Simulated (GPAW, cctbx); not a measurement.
# Where the spherical-atom model fails for LiO₂

LiO₂, cubic, space group Fm3̄m (No. 225), a = 4.674 Å. X-ray intensities were simulated from a density by PBE in GPAW (a 550 eV cutoff and 7 × 7 × 7 k-points), with known thermal motion and noise (60,000 counts for the strongest reflection, and 0.5 % on top), and then refined in cctbx with spherical atoms, as is usual. The goodness of fit tells how far the misfit exceeds the noise, for three ranges of the data; d is the spacing of the reflecting planes.

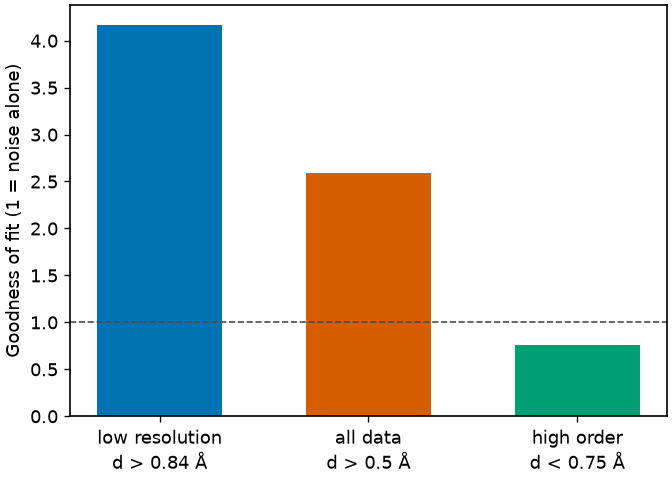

With the low-resolution data alone the goodness of fit is 4.2, with the high-order data 0.8. Electrons moved by bonding scatter mostly to low angles, and spherical atoms can't follow them there. In all three fits the displacement parameters stay within 5 % or three standard uncertainties of the true ones.

The structure is taken as given: this run doesn't tell whether it is the form that the compound takes at room conditions.

Measured cost of the runs behind these results (LiO2), on shared hosts:

| program | run | level | atoms | k-mesh | cutoff | hardware | runs | wall time |
| --- | --- | --- | --- | --- | --- | --- | --- | --- |
| GPAW | SCF and density | PBE | 3 | 7×7×7 | 550 eV | 4 MPI ranks of Arm Neoverse V2 | 1 | 3.7 s |
| cctbx | simulated reflections | – | – | – | – | 1 thread of Arm Neoverse V2 | 1 | 0.23 s |
| cctbx | refinement | – | – | – | – | 1 thread of Arm Neoverse V2 | 3 | 0.3 to 0.31 s each |

Each time is that of one step. Some steps read the files of earlier runs, which need not all be listed here.
